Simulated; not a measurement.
**CH7OSi: molecular dynamics (part 1 of 3)**

CH7OSi, multiplicity 2, computed with UKS BLYP-D4/def2-SVP.

It belongs to a series of runs on one base structure; here: dynamics from the highest image of the converged band. Figures and captions count atoms from 1; the log counts them from 0 in places.

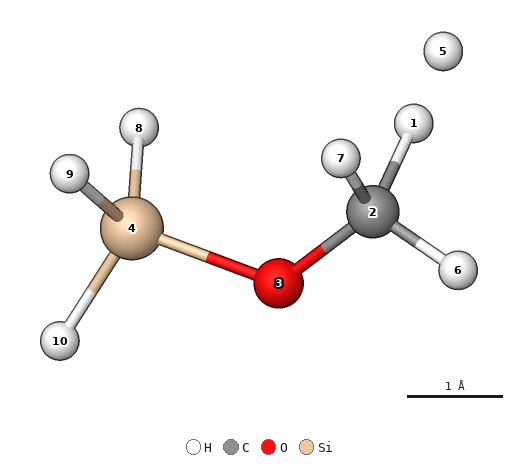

**Figure 1.** The input geometry (ball-and-stick view, seen at a tilt; atoms are numbered from 1 in the order of the input). Bond lengths as drawn: C–H 1.11 to 1.30 Å, C–O 1.39 Å, H–Si 1.49 to 1.50 Å and O–Si 1.70 Å.

## Input
```yaml
crystal:
  periodic: [false, false, false]
  atoms:
    - { symbol: H, position_ang: [-0.278075, 0.731983, -1.510444] }
    - { symbol: C, position_ang: [0.202158, -0.417637, -1.156293] }
    - { symbol: O, position_ang: [-0.361975, -0.837705, 0.04294] }
    - { symbol: Si, position_ang: [-0.083519, -0.102087, 1.544809] }
    - { symbol: H, position_ang: [-0.67125, 1.675915, -1.757798] }
    - { symbol: H, position_ang: [-0.082237, -1.094263, -1.986081] }
    - { symbol: H, position_ang: [1.301153, -0.239167, -1.117456] }
    - { symbol: H, position_ang: [-0.659936, 1.283122, 1.576825] }
    - { symbol: H, position_ang: [1.393833, -0.025788, 1.814193] }
    - { symbol: H, position_ang: [-0.760253, -0.974273, 2.549303] }
magnetization:
  spin_polarized: true
  initial_magnetization: 1
basis:
  gaussian: { orbitals: def2-SVP }
hamiltonian:
  xc: blyp
  dispersion: d4
md:
  timestep: 0.5
  n_steps: 200
  ensemble: nve
  temperature: 100.0
  initial_velocities: maxwell_boltzmann
  seed: 10888
```

Hardware: 2 threads of Intel Xeon (Sapphire Rapids), 16 GiB of memory available, shared host.

Launch command:
```bash
dft run input.yaml --threads 2 --pin off --max-ram 3072MiB --backend cpu --events-out ev --progress --plain --runs-dir out
```

## Log
```
Engine: dft, x86_64-unknown-linux-gnu
Functional definition: BLYP
  parameter beta = 0.0042
  parameter a = 0.04918
  parameter b = 0.132
  parameter c = 0.2533
  parameter d = 0.349
  exchange = b88_x(beta = beta)
  correlation = lyp_c(a = a, b = b, c = c, d = d)
903 factors; their error is unknown
mean field evaluation 1: about -11061.2527 eV, gradient 3.6e1 eV
mean field evaluation 2: about -11033.4132 eV, gradient 8.7e1 eV
mean field evaluation 4: about -11066.7850 eV, gradient 7.3e0 eV
mean field evaluation 8: about -11067.0159 eV, gradient 1.8e-1 eV
mean field evaluation 16: about -11066.9641 eV, gradient 1.0e-4 eV
mean field -11066.96412538 eV, -406.7034301500 hartree, gradient 2.6e-5 eV, S^2 0.754309; 0 other end points of the search recorded, 0 dependent functions left out
the calculation of the forces begins
reference -11066.96448094 eV, -406.7034432165 hartree; 18, 17 occupied and 63, 64 virtual orbitals, 903 factors
md step     0: t =     0.00 fs  T =   100.0 K  F+E_penalty+E_count = -11067.30760446 eV  E_kin = 0.103408 eV  conserved = -11067.20419646 eV  (29 SCF iters)
these checks for a lower state are left out or cut short: starts, cluster_reference, orbital_swaps, neighbouring_geometries, increment
903 factors; their error is unknown
mean field -11066.96255008 eV, -406.7033722589 hartree, gradient 2.7e-5 eV, S^2 0.754278; 0 other end points of the search recorded, 0 dependent functions left out
the calculation of the forces begins
reference -11066.96290543 eV, -406.7033853178 hartree; 18, 17 occupied and 63, 64 virtual orbitals, 903 factors
md step     1: t =     0.50 fs  T =    98.7 K  F+E_penalty+E_count = -11067.30624383 eV  E_kin = 0.102062 eV  conserved = -11067.20418142 eV  (32 SCF iters)
[... from here on the SCF iterations and repeated set-up lines of each step are left out, up to the last step ...]
md step     2: t =     1.00 fs  T =    94.9 K  F+E_penalty+E_count = -11067.30225400 eV  E_kin = 0.098110 eV  conserved = -11067.20414391 eV  (32 SCF iters)
md step     3: t =     1.50 fs  T =    89.1 K  F+E_penalty+E_count = -11067.29621698 eV  E_kin = 0.092125 eV  conserved = -11067.20409151 eV  (25 SCF iters)
md step     4: t =     2.00 fs  T =    82.1 K  F+E_penalty+E_count = -11067.28895016 eV  E_kin = 0.084916 eV  conserved = -11067.20403409 eV  (25 SCF iters)
md step     5: t =     2.50 fs  T =    74.8 K  F+E_penalty+E_count = -11067.28135468 eV  E_kin = 0.077373 eV  conserved = -11067.20398138 eV  (25 SCF iters)
md step     6: t =     3.00 fs  T =    68.0 K  F+E_penalty+E_count = -11067.27426140 eV  E_kin = 0.070320 eV  conserved = -11067.20394115 eV  (25 SCF iters)
md step     7: t =     3.50 fs  T =    62.3 K  F+E_penalty+E_count = -11067.26830716 eV  E_kin = 0.064390 eV  conserved = -11067.20391748 eV  (25 SCF iters)
md step     8: t =     4.00 fs  T =    58.0 K  F+E_penalty+E_count = -11067.26386653 eV  E_kin = 0.059955 eV  conserved = -11067.20391110 eV  (25 SCF iters)
md step     9: t =     4.50 fs  T =    55.2 K  F+E_penalty+E_count = -11067.26104329 eV  E_kin = 0.057124 eV  conserved = -11067.20391920 eV  (25 SCF iters)
md step    10: t =     5.00 fs  T =    53.9 K  F+E_penalty+E_count = -11067.25971389 eV  E_kin = 0.055777 eV  conserved = -11067.20393685 eV  (25 SCF iters)
md step    11: t =     5.50 fs  T =    53.8 K  F+E_penalty+E_count = -11067.25960112 eV  E_kin = 0.055642 eV  conserved = -11067.20395940 eV  (25 SCF iters)
md step    12: t =     6.00 fs  T =    54.5 K  F+E_penalty+E_count = -11067.26035120 eV  E_kin = 0.056369 eV  conserved = -11067.20398228 eV  (25 SCF iters)
md step    13: t =     6.50 fs  T =    55.7 K  F+E_penalty+E_count = -11067.26160153 eV  E_kin = 0.057599 eV  conserved = -11067.20400295 eV  (25 SCF iters)
md step    14: t =     7.00 fs  T =    57.1 K  F+E_penalty+E_count = -11067.26302532 eV  E_kin = 0.059005 eV  conserved = -11067.20401986 eV  (25 SCF iters)
md step    15: t =     7.50 fs  T =    58.3 K  F+E_penalty+E_count = -11067.26435748 eV  E_kin = 0.060325 eV  conserved = -11067.20403233 eV  (25 SCF iters)
md step    16: t =     8.00 fs  T =    59.3 K  F+E_penalty+E_count = -11067.26540570 eV  E_kin = 0.061366 eV  conserved = -11067.20403962 eV  (25 SCF iters)
md step    17: t =     8.50 fs  T =    60.0 K  F+E_penalty+E_count = -11067.26605705 eV  E_kin = 0.062014 eV  conserved = -11067.20404291 eV  (25 SCF iters)
md step    18: t =     9.00 fs  T =    60.2 K  F+E_penalty+E_count = -11067.26627494 eV  E_kin = 0.062234 eV  conserved = -11067.20404069 eV  (25 SCF iters)
md step    19: t =     9.50 fs  T =    60.0 K  F+E_penalty+E_count = -11067.26610282 eV  E_kin = 0.062069 eV  conserved = -11067.20403387 eV  (25 SCF iters)
md step    20: t =    10.00 fs  T =    59.6 K  F+E_penalty+E_count = -11067.26565507 eV  E_kin = 0.061632 eV  conserved = -11067.20402333 eV  (25 SCF iters)
md step    21: t =    10.50 fs  T =    59.1 K  F+E_penalty+E_count = -11067.26510203 eV  E_kin = 0.061091 eV  conserved = -11067.20401078 eV  (25 SCF iters)
md step    22: t =    11.00 fs  T =    58.6 K  F+E_penalty+E_count = -11067.26464269 eV  E_kin = 0.060644 eV  conserved = -11067.20399861 eV  (30 SCF iters)
md step    23: t =    11.50 fs  T =    58.5 K  F+E_penalty+E_count = -11067.26446732 eV  E_kin = 0.060478 eV  conserved = -11067.20398948 eV  (25 SCF iters)
md step    24: t =    12.00 fs  T =    58.7 K  F+E_penalty+E_count = -11067.26471576 eV  E_kin = 0.060730 eV  conserved = -11067.20398596 eV  (25 SCF iters)
md step    25: t =    12.50 fs  T =    59.4 K  F+E_penalty+E_count = -11067.26543926 eV  E_kin = 0.061450 eV  conserved = -11067.20398965 eV  (26 SCF iters)
md step    26: t =    13.00 fs  T =    60.5 K  F+E_penalty+E_count = -11067.26657594 eV  E_kin = 0.062575 eV  conserved = -11067.20400082 eV  (26 SCF iters)
md step    27: t =    13.50 fs  T =    61.8 K  F+E_penalty+E_count = -11067.26794678 eV  E_kin = 0.063929 eV  conserved = -11067.20401788 eV  (26 SCF iters)
md step    28: t =    14.00 fs  T =    63.1 K  F+E_penalty+E_count = -11067.26927772 eV  E_kin = 0.065240 eV  conserved = -11067.20403799 eV  (25 SCF iters)
md step    29: t =    14.50 fs  T =    64.0 K  F+E_penalty+E_count = -11067.27024537 eV  E_kin = 0.066189 eV  conserved = -11067.20405649 eV  (26 SCF iters)
md step    30: t =    15.00 fs  T =    64.3 K  F+E_penalty+E_count = -11067.27054536 eV  E_kin = 0.066476 eV  conserved = -11067.20406954 eV  (26 SCF iters)
md step    31: t =    15.50 fs  T =    63.7 K  F+E_penalty+E_count = -11067.26996441 eV  E_kin = 0.065892 eV  conserved = -11067.20407248 eV  (26 SCF iters)
md step    32: t =    16.00 fs  T =    62.3 K  F+E_penalty+E_count = -11067.26844963 eV  E_kin = 0.064387 eV  conserved = -11067.20406304 eV  (26 SCF iters)
md step    33: t =    16.50 fs  T =    60.1 K  F+E_penalty+E_count = -11067.26614889 eV  E_kin = 0.062109 eV  conserved = -11067.20404019 eV  (26 SCF iters)
md step    34: t =    17.00 fs  T =    57.5 K  F+E_penalty+E_count = -11067.26341664 eV  E_kin = 0.059410 eV  conserved = -11067.20400706 eV  (26 SCF iters)
md step    35: t =    17.50 fs  T =    54.9 K  F+E_penalty+E_count = -11067.26077064 eV  E_kin = 0.056802 eV  conserved = -11067.20396892 eV  (27 SCF iters)
md step    36: t =    18.00 fs  T =    53.1 K  F+E_penalty+E_count = -11067.25881046 eV  E_kin = 0.054878 eV  conserved = -11067.20393267 eV  (27 SCF iters)
md step    37: t =    18.50 fs  T =    52.4 K  F+E_penalty+E_count = -11067.25810951 eV  E_kin = 0.054204 eV  conserved = -11067.20390550 eV  (27 SCF iters)
md step    38: t =    19.00 fs  T =    53.4 K  F+E_penalty+E_count = -11067.25910184 eV  E_kin = 0.055208 eV  conserved = -11067.20389355 eV  (27 SCF iters)
md step    39: t =    19.50 fs  T =    56.2 K  F+E_penalty+E_count = -11067.26198538 eV  E_kin = 0.058085 eV  conserved = -11067.20390049 eV  (27 SCF iters)
md step    40: t =    20.00 fs  T =    60.7 K  F+E_penalty+E_count = -11067.26666211 eV  E_kin = 0.062734 eV  conserved = -11067.20392771 eV  (32 SCF iters)
md step    41: t =    20.50 fs  T =    66.5 K  F+E_penalty+E_count = -11067.27272350 eV  E_kin = 0.068751 eV  conserved = -11067.20397216 eV  (31 SCF iters)
md step    42: t =    21.00 fs  T =    73.0 K  F+E_penalty+E_count = -11067.27949205 eV  E_kin = 0.075464 eV  conserved = -11067.20402838 eV  (32 SCF iters)
md step    43: t =    21.50 fs  T =    79.3 K  F+E_penalty+E_count = -11067.28610887 eV  E_kin = 0.082021 eV  conserved = -11067.20408831 eV  (32 SCF iters)
md step    44: t =    22.00 fs  T =    84.6 K  F+E_penalty+E_count = -11067.29166020 eV  E_kin = 0.087517 eV  conserved = -11067.20414310 eV  (30 SCF iters)
md step    45: t =    22.50 fs  T =    88.1 K  F+E_penalty+E_count = -11067.29532213 eV  E_kin = 0.091139 eV  conserved = -11067.20418321 eV  (32 SCF iters)
md step    46: t =    23.00 fs  T =    89.3 K  F+E_penalty+E_count = -11067.29650578 eV  E_kin = 0.092305 eV  conserved = -11067.20420111 eV  (31 SCF iters)
md step    47: t =    23.50 fs  T =    87.8 K  F+E_penalty+E_count = -11067.29497353 eV  E_kin = 0.090782 eV  conserved = -11067.20419194 eV  (32 SCF iters)
md step    48: t =    24.00 fs  T =    83.9 K  F+E_penalty+E_count = -11067.29090673 eV  E_kin = 0.086749 eV  conserved = -11067.20415726 eV  (32 SCF iters)
md step    49: t =    24.50 fs  T =    78.1 K  F+E_penalty+E_count = -11067.28489449 eV  E_kin = 0.080793 eV  conserved = -11067.20410105 eV  (32 SCF iters)
md step    50: t =    25.00 fs  T =    71.4 K  F+E_penalty+E_count = -11067.27785058 eV  E_kin = 0.073817 eV  conserved = -11067.20403384 eV  (32 SCF iters)
md step    51: t =    25.50 fs  T =    64.7 K  F+E_penalty+E_count = -11067.27085173 eV  E_kin = 0.066883 eV  conserved = -11067.20396854 eV  (27 SCF iters)
md step    52: t =    26.00 fs  T =    59.0 K  F+E_penalty+E_count = -11067.26493690 eV  E_kin = 0.061019 eV  conserved = -11067.20391839 eV  (27 SCF iters)
md step    53: t =    26.50 fs  T =    55.1 K  F+E_penalty+E_count = -11067.26090754 eV  E_kin = 0.057016 eV  conserved = -11067.20389179 eV  (26 SCF iters)
md step    54: t =    27.00 fs  T =    53.5 K  F+E_penalty+E_count = -11067.25918509 eV  E_kin = 0.055293 eV  conserved = -11067.20389229 eV  (26 SCF iters)
md step    55: t =    27.50 fs  T =    54.0 K  F+E_penalty+E_count = -11067.25975619 eV  E_kin = 0.055838 eV  conserved = -11067.20391861 eV  (25 SCF iters)
md step    56: t =    28.00 fs  T =    56.3 K  F+E_penalty+E_count = -11067.26221170 eV  E_kin = 0.058250 eV  conserved = -11067.20396146 eV  (25 SCF iters)
md step    57: t =    28.50 fs  T =    59.8 K  F+E_penalty+E_count = -11067.26587434 eV  E_kin = 0.061864 eV  conserved = -11067.20401064 eV  (25 SCF iters)
md step    58: t =    29.00 fs  T =    63.7 K  F+E_penalty+E_count = -11067.26996082 eV  E_kin = 0.065905 eV  conserved = -11067.20405593 eV  (25 SCF iters)
md step    59: t =    29.50 fs  T =    67.4 K  F+E_penalty+E_count = -11067.27374337 eV  E_kin = 0.069654 eV  conserved = -11067.20408951 eV  (25 SCF iters)
md step    60: t =    30.00 fs  T =    70.2 K  F+E_penalty+E_count = -11067.27667442 eV  E_kin = 0.072567 eV  conserved = -11067.20410710 eV  (25 SCF iters)
md step    61: t =    30.50 fs  T =    71.9 K  F+E_penalty+E_count = -11067.27845676 eV  E_kin = 0.074349 eV  conserved = -11067.20410794 eV  (25 SCF iters)
md step    62: t =    31.00 fs  T =    72.5 K  F+E_penalty+E_count = -11067.27905740 eV  E_kin = 0.074964 eV  conserved = -11067.20409371 eV  (24 SCF iters)
md step    63: t =    31.50 fs  T =    72.1 K  F+E_penalty+E_count = -11067.27867781 eV  E_kin = 0.074608 eV  conserved = -11067.20406992 eV  (25 SCF iters)
md step    64: t =    32.00 fs  T =    71.2 K  F+E_penalty+E_count = -11067.27768562 eV  E_kin = 0.073645 eV  conserved = -11067.20404022 eV  (26 SCF iters)
md step    65: t =    32.50 fs  T =    70.1 K  F+E_penalty+E_count = -11067.27653888 eV  E_kin = 0.072528 eV  conserved = -11067.20401050 eV  (26 SCF iters)
md step    66: t =    33.00 fs  T =    69.3 K  F+E_penalty+E_count = -11067.27569830 eV  E_kin = 0.071713 eV  conserved = -11067.20398574 eV  (26 SCF iters)
md step    67: t =    33.50 fs  T =    69.2 K  F+E_penalty+E_count = -11067.27554746 eV  E_kin = 0.071577 eV  conserved = -11067.20397038 eV  (30 SCF iters)
md step    68: t =    34.00 fs  T =    70.0 K  F+E_penalty+E_count = -11067.27632364 eV  E_kin = 0.072356 eV  conserved = -11067.20396769 eV  (27 SCF iters)
md step    69: t =    34.50 fs  T =    71.6 K  F+E_penalty+E_count = -11067.27806689 eV  E_kin = 0.074088 eV  conserved = -11067.20397915 eV  (27 SCF iters)
md step    70: t =    35.00 fs  T =    74.1 K  F+E_penalty+E_count = -11067.28059621 eV  E_kin = 0.076591 eV  conserved = -11067.20400477 eV  (27 SCF iters)
md step    71: t =    35.50 fs  T =    76.9 K  F+E_penalty+E_count = -11067.28351844 eV  E_kin = 0.079477 eV  conserved = -11067.20404111 eV  (27 SCF iters)
md step    72: t =    36.00 fs  T =    79.5 K  F+E_penalty+E_count = -11067.28628308 eV  E_kin = 0.082201 eV  conserved = -11067.20408196 eV  (32 SCF iters)
md step    73: t =    36.50 fs  T =    81.4 K  F+E_penalty+E_count = -11067.28828199 eV  E_kin = 0.084164 eV  conserved = -11067.20411807 eV  (32 SCF iters)
md step    74: t =    37.00 fs  T =    82.1 K  F+E_penalty+E_count = -11067.28898868 eV  E_kin = 0.084849 eV  conserved = -11067.20413982 eV  (32 SCF iters)
md step    75: t =    37.50 fs  T =    81.2 K  F+E_penalty+E_count = -11067.28810617 eV  E_kin = 0.083967 eV  conserved = -11067.20413960 eV  (31 SCF iters)
md step    76: t =    38.00 fs  T =    78.9 K  F+E_penalty+E_count = -11067.28568014 eV  E_kin = 0.081565 eV  conserved = -11067.20411525 eV  (31 SCF iters)
md step    77: t =    38.50 fs  T =    75.5 K  F+E_penalty+E_count = -11067.28212583 eV  E_kin = 0.078053 eV  conserved = -11067.20407237 eV  (27 SCF iters)
md step    78: t =    39.00 fs  T =    71.7 K  F+E_penalty+E_count = -11067.27813728 eV  E_kin = 0.074114 eV  conserved = -11067.20402346 eV  (27 SCF iters)
md step    79: t =    39.50 fs  T =    68.2 K  F+E_penalty+E_count = -11067.27449448 eV  E_kin = 0.070511 eV  conserved = -11067.20398329 eV  (25 SCF iters)
md step    80: t =    40.00 fs  T =    65.6 K  F+E_penalty+E_count = -11067.27183703 eV  E_kin = 0.067874 eV  conserved = -11067.20396275 eV  (26 SCF iters)
md step    81: t =    40.50 fs  T =    64.3 K  F+E_penalty+E_count = -11067.27049783 eV  E_kin = 0.066534 eV  conserved = -11067.20396415 eV  (24 SCF iters)
md step    82: t =    41.00 fs  T =    64.3 K  F+E_penalty+E_count = -11067.27046619 eV  E_kin = 0.066485 eV  conserved = -11067.20398107 eV  (25 SCF iters)
md step    83: t =    41.50 fs  T =    65.3 K  F+E_penalty+E_count = -11067.27148248 eV  E_kin = 0.067480 eV  conserved = -11067.20400278 eV  (25 SCF iters)
md step    84: t =    42.00 fs  T =    66.9 K  F+E_penalty+E_count = -11067.27320106 eV  E_kin = 0.069181 eV  conserved = -11067.20401984 eV  (25 SCF iters)
md step    85: t =    42.50 fs  T =    69.0 K  F+E_penalty+E_count = -11067.27533570 eV  E_kin = 0.071308 eV  conserved = -11067.20402768 eV  (25 SCF iters)
md step    86: t =    43.00 fs  T =    71.3 K  F+E_penalty+E_count = -11067.27773063 eV  E_kin = 0.073702 eV  conserved = -11067.20402853 eV  (24 SCF iters)
md step    87: t =    43.50 fs  T =    73.8 K  F+E_penalty+E_count = -11067.28034315 eV  E_kin = 0.076317 eV  conserved = -11067.20402660 eV  (25 SCF iters)
md step    88: t =    44.00 fs  T =    76.5 K  F+E_penalty+E_count = -11067.28317912 eV  E_kin = 0.079152 eV  conserved = -11067.20402670 eV  (23 SCF iters)
```

The BLYP-D4/def2-SVP dynamics run behind this (10 atoms in its input) took 3.9 min of wall time on 2 threads of Intel Xeon Platinum 8488C (Sapphire Rapids). The machine was shared with other jobs. The program was a development build.
